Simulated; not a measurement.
## Single-point calculation of LuC2

The run: single-point calculation of LuC2 (3 atoms in the cell). Method and program: DFT, PBE, all-electron LAPW, Dirac equation with spin-orbit coupling.

It belongs to a series of runs on one base structure; here: spin-orbit coupling on, LAPW.

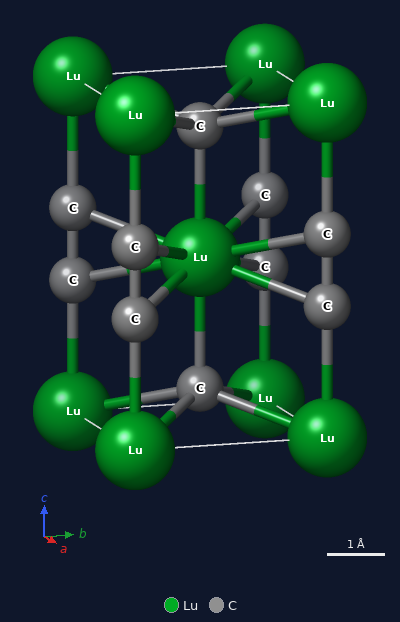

**Figure 1.** The structure as given in the input (ball-and-stick view of the cell 2 times as large as that of the calculation, set on its symmetry axes, seen slightly off an axis).

**The input**
```yaml
crystal:
  lattice:
    - [-1.785345913, 1.785345913, 3.021980401]
    - [1.785345913, -1.785345913, 3.021980401]
    - [1.785345913, 1.785345913, -3.021980401]
  atoms:
    - { symbol: Lu, position: [0.0, 0.0, 0.0] }
    - { symbol: C, position: [0.6080710427, 0.6080710427, 0.0] }
    - { symbol: C, position: [0.3919289573, 0.3919289573, 0.0] }
kpoints:
  mp_grid: { grid: [14, 14, 14] }
  band_path:
    path:
      - [0.0, 0.0, 0.0]
      - [0.0, 0.0, 0.5]
      - [0.25, 0.25, 0.25]
      - [0.0, 0.5, 0.0]
      - [0.0, 0.0, 0.0]
      - [0.5, 0.5, -0.5]
      - [0.3372572395, 0.6627427605, -0.3372572395]
      - [-0.3372572395, 0.3372572395, 0.3372572395]
      - [0.0, 0.0, 0.0]
    npoints: 8
scf:
  occupations: { method: fermi_dirac, width: 0.05 }
hamiltonian:
  xc: pbe
  pseudopotentials: { kind: all_electron, lapw: { basis_error: 0.0005 } }
output:
  forces: true
  stress: true
  eigenvalues: true
magnetization:
  noncollinear: true
  spin_orbit: true
```

Run as:
```bash
dft run input.yaml --threads 1 --pin off --max-ram 3072MiB --backend cpu --events-out ev --progress --plain --runs-dir out
```

**What the program printed**
```
LAPW: plane waves up to 13.341 Å⁻¹, error target 5.0e-4 eV per atom; Dirac's equation on spinors; C in spheres of 0.653 Å, 6 of its electrons in bands; Lu in spheres of 1.021 Å, 43 of its electrons in bands (how accurate: hamiltonian.pseudopotentials.lapw.basis_error, Limitations)
Engine: dft, aarch64-unknown-linux-gnu
Pseudopotentials: kind: all_electron
Pseudopotential: Lu, LAPW, valence charge 43, lapw/all_electron/dirac/gaussian/Lu, Dirac's equation, gaussian nucleus
Pseudopotential: C, LAPW, valence charge 6, lapw/all_electron/dirac/gaussian/C, Dirac's equation, gaussian nucleus
Functional definition: PBE
  parameter kappa = 0.804
  parameter beta = 0.06672455060314922
  exchange = pbe_x(kappa = kappa, mu = beta*pi^2/3)
  correlation = pbe_c(beta = beta)
non-collinear run that drives no moment, with spin-orbit: no starting moment large enough to seed its density (crystal.atoms[].spin), no starting occupations that ask for one, no magnetisation constraint and no magnetic field, so the semilocal B_xc is pinned to zero
name one with --spill-dir DIR, on a local disk that has 301.2 MiB free on top of a fifth of its size, which is kept free (a 1 TiB disk: 205.10 GiB free)
with nothing else changed it takes a maximum of at least 3.01 GiB, with nothing to spare, and 3.31 GiB leaves up to a tenth: --max-ram 3.31GiB where that set the maximum, else more of the term that did, and with no share typed, where 3.31 GiB is over 0.88 of the host's memory or its container's limit, a share of 0.88 or more that holds the maximum too (--max-ram-frac F), where one does; The budget is ten elevenths of this run's memory maximum, which was set by `override`, `--max-ram`. Only more of that lifts it, as far as the next of its terms, where there is one: `probe`, the memory found free on the host or within its container's limit (plus what this process already holds); `hard-limit-fraction`, `--max-ram-frac`'s share of the host's memory or its container's limit, at most the whole. Or run on fewer --threads (every phase holds memory for each worker), or reduce the deck (k-points, bands, cutoff, basis.xc_grid; a resume cannot: its deck is fixed); --dry-run prints the memory plan (there is none under scf.eigensolver.kind: dense, nor of a phonons: deck that is refused for the q-mesh of its integrals; under relax.cell it leaves out what runs after the relaxation; the manual's page Python interface lists what else it leaves out, under The engine at run.memory_plan())
```

**Outcome**

| quantity | value |
| --- | --- |
| outcome | refused by the program |
| space group (tolerance 0.01 Å) | I4/mmm (139) |
| hardware | 1 thread of Arm Neoverse V1, 24 GiB of memory available, shared host |

**Diagnosis**

The program refused the input: “memory limit exceeded: the `scf loop` phase needs 3.01 GiB against the run's memory maximum of 3.00 GiB; largest carriers: full-potential basis 0.94 GiB, wavefunctions 0.87 GiB, full-potential states 0.73 GiB, unmodelled-tail allowance 0.28 GiB, eigensolver slots 0.05 GiB …”

Cost: the run behind this (3 atoms in its input) lasted 2.4 s of wall time on one thread of Arm Neoverse V1. The machine was shared with other jobs. The program was a development build.
